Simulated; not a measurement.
# The 2H-MoSTe monolayer between two gates

How does the 2H-MoSTe monolayer take up charge from its gate?

Method: plane-wave DFT, PBE-D3(BJ), built-in PAW.

**1. The structure**

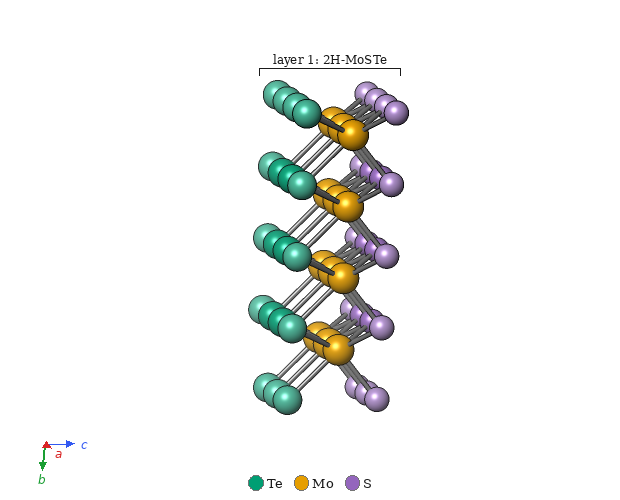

The starting structure, seen from the side, with the c axis across the page (tellurium teal, molybdenum orange, sulfur purple). 2×3×1 cells are drawn. Some periodic images of atoms are drawn too.

The cell holds 3 atoms: 1 Te, 1 Mo and 1 S. Cell: a = 3.365 Å, b = 3.365 Å, c = 37.999 Å, α = 90.0°, β = 90.0°, γ = 120.0°. Vacuum lies along c.

**2. Relaxing the slab**

The starting cell is a guess, so the in-plane lattice and the atoms are relaxed first, with the slab cut off from its images along the normal.

Contents of input.yaml:

```yaml
crystal:
  lattice:
    - [3.365, 0.0, 0.0]
    - [-1.6825, 2.9141754837, 0.0]
    - [0.0, 0.0, 37.999351553]
  atoms:
    - { symbol: Te, position: [0.3333333333, 0.6666666667, 0.4539551149] }
    - { symbol: Mo, position: [0.0, 0.0, 0.5065045491] }
    - { symbol: S, position: [0.3333333333, 0.6666666667, 0.5460448851] }
  periodic: [true, true, false]
kpoints:
  mp_grid: { grid: [12, 12, 1] }
hamiltonian:
  xc: pbe
  dispersion: d3bj
scf:
  occupations: { method: fermi_dirac, width: 0.05 }
  convergence: { dr2_threshold: 1.0e-09 }
relax:
  f_tol: 0.004
  max_steps: 90
  cell: {}
output:
  write_potential: true
  write_density: true
  volumetric_format: npy
```

Command:

```bash
$ dft run input.yaml --threads 4 --pin off --max-ram 6144MiB --backend cpu --events-out ev --progress --plain --runs-dir out
```

Numbers of over 12 decimals in the logs are rounded to 6 here.

The log of the run:

```text
Warning: relax.cell: scf.convergence.dr2_threshold = 1e-9 eV is looser than the 1.64624868024e-10 eV advised for a relaxation that steers and ends on the stress (1e-10 eV for each atom of the cell: 3, times the square of relax.cell.stress_2d_tol = 0.05 N/m over 13.5 Å (the atoms' height at the walk's start and 5 Å past either face), 3.704e-2 GPa, over a crystal's default 0.05). What an SCF threshold leaves in a stress goes as its square root, and in the free energy as the threshold itself, and one threshold admits the most on a small cell: [figures from the program's tests cut] Set scf.convergence.dr2_threshold to 1.64624868024e-10 eV or tighter. [rest of the remark cut]
Engine: dft, aarch64-unknown-linux-gnu
Pseudopotentials: kind: paw
Pseudopotential: Te, paw, valence charge 16, recommended cutoff 420 eV (normal), Te.paw
Pseudopotential: Mo, paw, valence charge 14, recommended cutoff 420 eV (normal), Mo.paw
Pseudopotential: S, paw, valence charge 6, recommended cutoff 420 eV (normal), S.paw
Functional definition: PBE
  parameter kappa = 0.804
  parameter beta = 0.066725
  exchange = pbe_x(kappa = kappa, mu = beta*pi^2/3)
  correlation = pbe_c(beta = beta)
Crystal: 3 atoms, lattice volume = 372.629 Å³
Basis set: ecut = 420 eV, 7363 PW (Γ), exchange–correlation on 48×48×512 points (8 copies of the dense FFT grid, shifted against one another)
Bands: 22, of which v1, the nominal top of the filled ones, is band 18 counted from 1 (17 counted from 0)
Symmetry: 6 space group operations
Space group: P3m1 (ITA 156), of the structure as read, at distance tolerance 7.2e-5 Å
k-points: 19 of 144 (time reversal used)
Non-local potential: Te, projectors of the file, l = 0: 2, l = 1: 2, l = 2: 2, l = 3: 2
Non-local potential: Mo, projectors of the file, l = 0: 3, l = 1: 2, l = 2: 2, l = 3: 1
Non-local potential: S, projectors of the file, l = 0: 2, l = 1: 2, l = 2: 2
PAW form: soft (Blöchl's): semilocal exchange-correlation on the pseudo side does not see the compensation charge
PAW one-centre angular grid: Te, 590 points (default); XC on 64 Gauss nodes
PAW one-centre angular grid: Mo, 590 points (default); XC on 64 Gauss nodes
PAW one-centre angular grid: S, 110 points (default); XC on 64 Gauss nodes
Initial density: superposition of atomic densities (neutral atoms: chi_scale 0, normalization atom), corrected by the library's trained network
Initial wavefunctions: pseudopotential atomic-orbital guess
Functional: x = pbe(κ = 0.804, μ = 0.219515), c = pbe(β = 0.066725)
SCF iter   1: F=—  HF=-12840.552602 eV  |F-HF|=—  |Δ(HF+E_count)|=         —  Δρ=2.55e-3  dr2=4.64e-2  ethr=1.77e-3  ⟨swp⟩=15.7  Hψ=3587  notcnv=0
preconditioner: auto → Resta (q_TF=auto, 1.848 Å⁻¹)  ε∞=2.3  [insulator: Δε(μ)=0.968 eV  Ē_g=7.107 eV  σ=0.050 eV  W_gap=1.00  n_scr=22 (ndim 8)  ℏωp=8.2 eV  f_vac=0.799  D(μ)=0.00/eV (n_scr^D=0)  ε∞_Penn≈2.3  vacuum switching on, ρ_ref=3.7e-3 e/Å³]
SCF iter   2: F=—  HF=-12840.568458 eV  |F-HF|=—  |Δ(HF+E_count)|=   1.59e-2  Δρ=2.46e-3  dr2=2.08e-1  ethr=1.29e-4  ⟨swp⟩=4.6  Hψ=1107  notcnv=0
SCF iter   3: F=—  HF=-12840.554732 eV  |F-HF|=—  |Δ(HF+E_count)|=   1.37e-2  Δρ=1.05e-3  dr2=8.24e-3  ethr=1.29e-4  ⟨swp⟩=3.3  Hψ=660  notcnv=0
SCF iter   4: F=—  HF=-12840.555912 eV  |F-HF|=—  |Δ(HF+E_count)|=   1.18e-3  Δρ=2.74e-4  dr2=5.52e-4  ethr=2.29e-5  ⟨swp⟩=2.0  Hψ=553  notcnv=0
SCF iter   5: F=—  HF=-12840.556099 eV  |F-HF|=—  |Δ(HF+E_count)|=   1.87e-4  Δρ=6.84e-5  dr2=3.40e-5  ethr=1.53e-6  ⟨swp⟩=3.2  Hψ=811  notcnv=0
SCF iter   6: F=—  HF=-12840.556066 eV  |F-HF|=—  |Δ(HF+E_count)|=   3.26e-5  Δρ=4.69e-5  dr2=2.94e-5  ethr=9.44e-8  ⟨swp⟩=3.4  Hψ=806  notcnv=0
SCF iter   7: F=—  HF=-12840.556065 eV  |F-HF|=—  |Δ(HF+E_count)|=   7.79e-7  Δρ=1.25e-5  dr2=2.10e-6  ethr=8.18e-8  ⟨swp⟩=2.5  Hψ=583  notcnv=0
SCF iter   8: F=—  HF=-12840.556066 eV  |F-HF|=—  |Δ(HF+E_count)|=   1.15e-6  Δρ=4.28e-6  dr2=1.15e-7  ethr=5.82e-9  ⟨swp⟩=2.9  Hψ=692  notcnv=0
SCF iter   9: F=—  HF=-12840.556067 eV  |F-HF|=—  |Δ(HF+E_count)|=   2.14e-7  Δρ=1.18e-6  dr2=7.72e-9  ethr=3.20e-10  ⟨swp⟩=3.3  Hψ=930  notcnv=0
SCF iter  10: F=—  HF=-12840.556067 eV  |F-HF|=—  |Δ(HF+E_count)|=   8.66e-9  Δρ=4.20e-7  dr2=1.92e-9  ethr=2.14e-11  ⟨swp⟩=3.1  Hψ=898  notcnv=0
SCF iter  11: F=-12840.556067 eV  HF=-12840.556067 eV  |F-HF|=1.82e-10  |Δ(HF+E_count)|=  4.53e-10  Δρ=1.16e-7  dr2=7.42e-11  ethr=2.78e-12  ⟨swp⟩=12.6  Hψ=3272  notcnv=0
SCF 1 converged in 11 iterations: F = -12840.556067 eV  dr2 = 7.42e-11
  greatest PAW one-centre occupation: 0.998 electrons in one spin orbital (limit 2), on the Mo atom at site 1 (counted from 0), in its partial waves of l = 0
relax step   1: F+E_penalty+E_count = -12840.55606665 eV  Δ(F+E_penalty+E_count) = +0.000e0 eV  max|allowed force component| = 1.147e0 eV/Å  Δτ_max = 0.0000 Å  P = -3.345 N/m  Ω = 372.629 Å³  fix = [c, alpha, beta]  reactions: c +0.000 N/m  (11 SCF iters, accepted)
Crystal: 3 atoms, lattice volume = 367.144 Å³
Basis set: ecut = 420 eV, 7291 PW (Γ), exchange–correlation on 48×48×512 points (8 copies of the dense FFT grid, shifted against one another)
Initial density: handed on by an earlier stage of this run
Initial wavefunctions: those handed on with the density
iter 1 solved again at ethr=5.61e-4 eV; its pass at ethr=3.10e-3 eV (dr2=2.02e-1 eV) is discarded
SCF iter   1: F=—  HF=-12840.421655 eV  |F-HF|=—  |Δ(HF+E_count)|=         —  Δρ=5.74e-3  dr2=2.06e-1  ethr=5.61e-4  ⟨swp⟩=2.0  Hψ=3743  notcnv=0
preconditioner: auto → Resta (q_TF=auto, 1.853 Å⁻¹)  ε∞=2.2  [insulator: Δε(μ)=0.853 eV  Ē_g=7.613 eV  σ=0.050 eV  W_gap=1.00  n_scr=22 (ndim 8)  ℏωp=8.2 eV  f_vac=0.808  D(μ)=0.00/eV (n_scr^D=0)  ε∞_Penn≈2.2  vacuum switching on, ρ_ref=4.2e-3 e/Å³]
SCF iter   2: F=—  HF=-12840.424804 eV  |F-HF|=—  |Δ(HF+E_count)|=   3.15e-3  Δρ=4.71e-3  dr2=2.29e-1  ethr=5.61e-4  ⟨swp⟩=3.1  Hψ=721  notcnv=0
SCF iter   3: F=—  HF=-12840.392273 eV  |F-HF|=—  |Δ(HF+E_count)|=   3.25e-2  Δρ=1.95e-3  dr2=8.91e-3  ethr=5.61e-4  ⟨swp⟩=2.7  Hψ=666  notcnv=0
SCF iter   4: F=—  HF=-12840.396567 eV  |F-HF|=—  |Δ(HF+E_count)|=   4.29e-3  Δρ=1.24e-3  dr2=2.53e-2  ethr=2.47e-5  ⟨swp⟩=2.5  Hψ=976  notcnv=0
SCF iter   5: F=—  HF=-12840.394190 eV  |F-HF|=—  |Δ(HF+E_count)|=   2.38e-3  Δρ=5.46e-4  dr2=2.90e-3  ethr=2.47e-5  ⟨swp⟩=2.8  Hψ=657  notcnv=0
SCF iter   6: F=—  HF=-12840.393791 eV  |F-HF|=—  |Δ(HF+E_count)|=   3.99e-4  Δρ=1.69e-4  dr2=2.96e-4  ethr=8.06e-6  ⟨swp⟩=3.7  Hψ=813  notcnv=0
SCF iter   7: F=—  HF=-12840.393766 eV  |F-HF|=—  |Δ(HF+E_count)|=   2.46e-5  Δρ=5.42e-5  dr2=3.05e-5  ethr=8.23e-7  ⟨swp⟩=2.7  Hψ=678  notcnv=0
[...]
Crystal: 3 atoms, lattice volume = 365.479 Å³
Basis set: ecut = 420 eV, 7267 PW (Γ), exchange–correlation on 48×48×512 points (8 copies of the dense FFT grid, shifted against one another)
iter 1 solved again at ethr=3.36e-4 eV; its pass at ethr=3.10e-3 eV (dr2=1.21e-1 eV) is discarded
SCF iter   1: F=—  HF=-12840.652439 eV  |F-HF|=—  |Δ(HF+E_count)|=         —  Δρ=4.40e-3  dr2=1.22e-1  ethr=3.36e-4  ⟨swp⟩=2.2  Hψ=3549  notcnv=0
preconditioner: auto → Resta (q_TF=auto, 1.854 Å⁻¹)  ε∞=2.2  [insulator: Δε(μ)=1.216 eV  Ē_g=7.402 eV  σ=0.050 eV  W_gap=1.00  n_scr=22 (ndim 8)  ℏωp=8.2 eV  f_vac=0.799  D(μ)=0.00/eV (n_scr^D=0)  ε∞_Penn≈2.2  vacuum switching on, ρ_ref=4.0e-3 e/Å³]
SCF iter   2: F=—  HF=-12840.655879 eV  |F-HF|=—  |Δ(HF+E_count)|=   3.44e-3  Δρ=3.62e-3  dr2=1.76e-1  ethr=3.36e-4  ⟨swp⟩=3.7  Hψ=788  notcnv=0
SCF iter   3: F=—  HF=-12840.636137 eV  |F-HF|=—  |Δ(HF+E_count)|=   1.97e-2  Δρ=1.55e-3  dr2=8.93e-3  ethr=3.36e-4  ⟨swp⟩=2.9  Hψ=747  notcnv=0
SCF iter   4: F=—  HF=-12840.638398 eV  |F-HF|=—  |Δ(HF+E_count)|=   2.26e-3  Δρ=1.15e-3  dr2=2.93e-2  ethr=2.48e-5  ⟨swp⟩=3.2  Hψ=958  notcnv=0
SCF iter   5: F=—  HF=-12840.636067 eV  |F-HF|=—  |Δ(HF+E_count)|=   2.33e-3  Δρ=2.59e-4  dr2=2.30e-4  ethr=2.48e-5  ⟨swp⟩=2.5  Hψ=614  notcnv=0
SCF iter   6: F=—  HF=-12840.636047 eV  |F-HF|=—  |Δ(HF+E_count)|=   1.96e-5  Δρ=6.99e-5  dr2=2.53e-5  ethr=6.39e-7  ⟨swp⟩=4.1  Hψ=996  notcnv=0
SCF iter   7: F=—  HF=-12840.636002 eV  |F-HF|=—  |Δ(HF+E_count)|=   4.47e-5  Δρ=1.66e-5  dr2=1.58e-6  ethr=7.03e-8  ⟨swp⟩=2.7  Hψ=659  notcnv=0
SCF iter   8: F=—  HF=-12840.635995 eV  |F-HF|=—  |Δ(HF+E_count)|=   7.56e-6  Δρ=3.64e-6  dr2=7.28e-8  ethr=4.38e-9  ⟨swp⟩=3.4  Hψ=869  notcnv=0
SCF iter   9: F=—  HF=-12840.635995 eV  |F-HF|=—  |Δ(HF+E_count)|=   5.73e-8  Δρ=9.85e-7  dr2=4.39e-9  ethr=2.02e-10  ⟨swp⟩=3.6  Hψ=1018  notcnv=0
SCF iter  10: F=-12840.635995 eV  HF=-12840.635995 eV  |F-HF|=5.60e-10  |Δ(HF+E_count)|=   2.00e-9  Δρ=2.37e-7  dr2=3.00e-10  ethr=2.78e-12  ⟨swp⟩=13.1  Hψ=3465  notcnv=0
SCF 3 converged in 10 iterations: F = -12840.635995 eV  dr2 = 3.00e-10
relax step   3: F+E_penalty+E_count = -12840.63599496 eV  Δ(F+E_penalty+E_count) = -7.993e-2 eV  max|allowed force component| = 2.758e-1 eV/Å  Δτ_max = 0.0498 Å  P = -0.699 N/m  Ω = 365.479 Å³  energy of the carried Pulay correction = +1.947e-4 eV  fix = [c, alpha, beta]  reactions: c -0.000 N/m  (10 SCF iters, accepted)
[...]
relax step   4: F+E_penalty+E_count = -12840.63996615 eV  Δ(F+E_penalty+E_count) = -3.971e-3 eV  max|allowed force component| = 4.494e-2 eV/Å  Δτ_max = 0.0183 Å  P = +0.071 N/m  Ω = 364.349 Å³  energy of the carried Pulay correction = +2.258e-4 eV  fix = [c, alpha, beta]  reactions: c +0.000 N/m  (9 SCF iters, accepted)
[...]
relax step   5: F+E_penalty+E_count = -12840.64006582 eV  Δ(F+E_penalty+E_count) = -9.967e-5 eV  max|allowed force component| = 3.139e-3 eV/Å  Δτ_max = 0.0030 Å  P = +0.001 N/m  Ω = 364.280 Å³  energy of the carried Pulay correction = +2.277e-4 eV  fix = [c, alpha, beta]  reactions: c +0.000 N/m  (8 SCF iters, accepted)
Initial wavefunctions: pseudopotential atomic-orbital guess (no wavefunctions were taken with the density)
iter 1 solved again at ethr=1.54e-7 eV; its pass at ethr=3.10e-3 eV (dr2=5.55e-5 eV) is discarded
SCF iter   1: F=—  HF=-12840.639891 eV  |F-HF|=—  |Δ(HF+E_count)|=         —  Δρ=1.26e-5  dr2=8.20e-8  ethr=1.54e-7  ⟨swp⟩=6.7  Hψ=5707  notcnv=0
preconditioner: auto → Resta (q_TF=auto, 1.855 Å⁻¹)  ε∞=2.2  [insulator: Δε(μ)=1.190 eV  Ē_g=7.401 eV  σ=0.050 eV  W_gap=1.00  n_scr=22 (ndim 8)  ℏωp=8.3 eV  f_vac=0.801  D(μ)=0.00/eV (n_scr^D=0)  ε∞_Penn≈2.2  vacuum switching on, ρ_ref=4.0e-3 e/Å³]
SCF iter   2: F=—  HF=-12840.639829 eV  |F-HF|=—  |Δ(HF+E_count)|=   6.18e-5  Δρ=6.28e-6  dr2=2.21e-8  ethr=2.28e-10  ⟨swp⟩=4.6  Hψ=1235  notcnv=0
SCF iter   3: F=—  HF=-12840.639829 eV  |F-HF|=—  |Δ(HF+E_count)|=   3.75e-8  Δρ=1.90e-6  dr2=1.21e-7  ethr=6.14e-11  ⟨swp⟩=2.7  Hψ=820  notcnv=0  recentre
SCF iter   4: F=—  HF=-12840.639829 eV  |F-HF|=—  |Δ(HF+E_count)|=   8.72e-9  Δρ=1.06e-6  dr2=5.06e-9  ethr=6.14e-11  ⟨swp⟩=3.1  Hψ=681  notcnv=0
SCF iter   5: F=-12840.639829 eV  HF=-12840.639829 eV  |F-HF|=8.19e-10  |Δ(HF+E_count)|=  6.08e-10  Δρ=2.26e-7  dr2=8.36e-11  ethr=2.78e-12  ⟨swp⟩=14.8  Hψ=4093  notcnv=0
SCF 6 converged in 5 iterations: F = -12840.639829 eV  dr2 = 8.36e-11
relax step   6: F+E_penalty+E_count = -12840.63982882 eV  Δ(F+E_penalty+E_count) = +2.370e-4 eV  max|allowed force component| = 3.094e-3 eV/Å  Δτ_max = 0.0000 Å  P = +0.002 N/m  Ω = 364.280 Å³  fix = [c, alpha, beta]  reactions: c +0.000 N/m  stress off target by 1.80e-3 N/m on what of the cell is left free  SCF on the basis re-selected at this cell (its energy is not comparable with the rows above)  (5 SCF iters)
basis re-selected at this cell: Δ(F+E_penalty+E_count) = +2.370e-4 eV, ΔP = +0.001 N/m vs the last step (what re-selecting the basis moved, of the pressure what is left beyond the Pulay correction that the steps carried, after the strain that the cell walked since its last selection, with what the two solves' SCF thresholds leave and, on support functions, any second-order correction that the steps lacked; it is no m [...]
SCF converged after 5 iterations
Free energy (F): -12840.639829 eV
Harris-Foulkes:  -12840.639829 eV  (|F-HF|=8.19e-10)
Internal energy: -12840.639828 eV  (E = F + TS)
E sigma→0 (E₀):  -12840.639828 eV
Entropy (-TS):   -0.000001 eV (-0.000 meV/atom)
Fermi energy:    -4.596757 eV
--- Per-component energies (eV) ---
  E_band       = -973.806139
  E_kinetic    = 730.141084
  E_local      = -99076.206400  (includes V_loc(G=0)·N_el)
  E_nonlocal   = -138.603302
  E_hartree    = 49230.814628
  E_xc         = -405.592954
  E_vxc        = -421.564671  (∫ρ·V_xc dr)
  E_paw        = -8464.219538  (= ΣΔE_a)
  E_vpaw       = -529.201292  (= ΣTr[D̂ρ^β])
  E_aug_tail   = -0.000149  (compensation charges beyond the density's cutoff)
  E_ewald      = 45284.109410
  E_disp       = -1.082607  (pairwise vdW)
  E_smearing   = -0.000001  (= −TS)
  E_closure    = -0.000000  (closes the sum)
  Σ components = -12840.639829   (vs F -12840.639829, Δ=0.00e0)
--- Forces (eV/Å), atoms counted from 1 ---
  atom   1  Te    -0.00000000    -0.00000000     0.00045257
  atom   2  Mo     0.00000000     0.00000000     0.00264048
  atom   3  S      0.00000000    -0.00000000    -0.00309445
  max |Σ_I F_I| component: 1.40e-6 eV/Å
--- 2D stress c σ (N/m, compression-positive) ---
        0.001803      -0.000000       0.000000
        0.000000       0.001803      -0.000000
        0.000000      -0.000000       0.000000
  P = ½ c Tr σ = 0.0018 N/m
--- Band table (eV; the first three rows and the last of 19) ---
  k-point 0: bands = [... 14 lower, -7.7568, -6.0870, -6.0870, -5.1646, -2.5565, -2.5565, -1.4269, -1.4269]
  k-point 1: bands = [... 14 lower, -7.5912, -6.2419, -6.1730, -5.1852, -2.6973, -2.5021, -2.0895, -1.5690]
  k-point 2: bands = [... 14 lower, -7.6798, -6.6337, -6.3013, -5.3854, -3.2168, -2.7028, -2.5863, -1.6875]
  k-point 18: bands = [... 14 lower, -8.5817, -8.3234, -7.2638, -5.4869, -3.9741, -3.0130, -2.2512, -0.8938]
  the weakly bound empty levels are not read free of the cell's end (no_gap_told)
--- Relaxed structure (5 steps of the walk, 4 accepted, 1 SCFs on fresh bases) ---
  F+E_penalty+E_count = -12840.63982882 eV   max|allowed force component| = 3.094e-3 eV/Å   (the final SCF, on the basis selected at the relaxed cell)
  cell:  # Å, volume = 364.2803 Å³
    - [3.327089, 0, 0]
    - [-1.663545, 2.881344, 0]
    - [0, 0, 37.999351553]
  atoms:
    - { symbol: Te, position: [0.333333, 0.666667, 0.455669] }
    - { symbol: Mo, position: [0, -3.700743415524894e-17, 0.505956] }
    - { symbol: S, position: [0.333333, 0.666667, 0.544879] }
```

It took 43 s on 4 threads of Arm Neoverse N1, shared host; peak memory 0.7 GiB; 2.8 min of CPU time.

Step by step:

```
step  energy less that of the first step (eV)  largest force component (eV/Å)  volume (Å³)
   1                                   0.0000                          1.1466       372.63
   2                                   0.1623                          2.9070       367.14
   3                                  -0.0799                          0.2758       365.48
   4                                  -0.0839                          0.0449       364.35
   5                                  -0.0840                          0.0031       364.28
  6*                                  -0.0838                          0.0031       364.28
```

Relaxation steps marked * repeat the geometry before them on a plane-wave basis chosen anew for their cell, so energy and pressure can jump there. Relaxation step 2 was tried and not accepted.

Forces are held to the 6 operations that the run works with; a distortion that breaks them can't arise in this run.

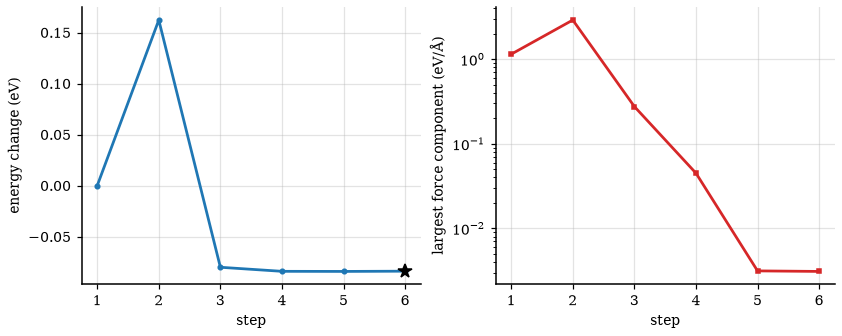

Energy and largest force along the relaxation. Stars mark steps on a basis chosen anew.

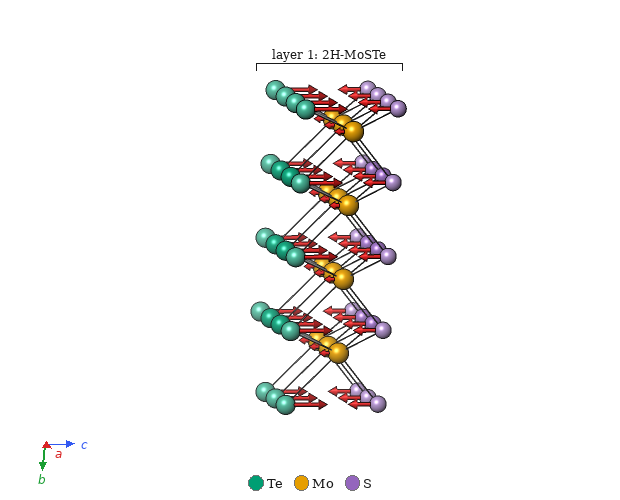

Displacements in the relaxation, exaggerated, measured against the changing cell; the longest in the cell stands for 0.07 Å. 2×3×1 cells are drawn. Some periodic images of atoms are drawn too.

```
cell as run  before  after  change
      a (Å)   3.365  3.327  -1.1 %
      b (Å)   3.365  3.327  -1.1 %
```

The atoms that moved most (Å, along periodic axes as changes of fractional coordinates times the final cell, across vacuum about the mean position):

```
atom     dx     dy      dz  length
 Te1  0.000  0.000   0.065   0.065
  S3  0.000  0.000  -0.044   0.044
 Mo2  0.000  0.000  -0.021   0.021
```

The relaxed structure:

```xyz
3
Lattice="3.3271 0.0000 0.0000 -1.6635 2.8813 0.0000 0.0000 0.0000 37.9994" Properties=species:S:1:pos:R:3
Te    0.0000    1.9209   17.3151
Mo    0.0000    0.0000   19.2260
S     0.0000    1.9209   20.7051
```

The lattice constant a goes from 3.365 to 3.327 Å.

[end of part 1 of 4]

[Logs are printed without paths, hosts, clocks, repeated set-up lines and the standing remarks that a program may print on its own settings, such as how far it seeks lower states.]

[Hosts, paths, dates, database ids (printed as entryN), source tags and the programs' standing remarks are cut or masked in the printed files.]

[Maps of the electrostatic potential energy from the program leave out the sawtooth potential of an applied field or a dipole correction, so their vacuum need not be flat; planar profiles and work functions include it.]
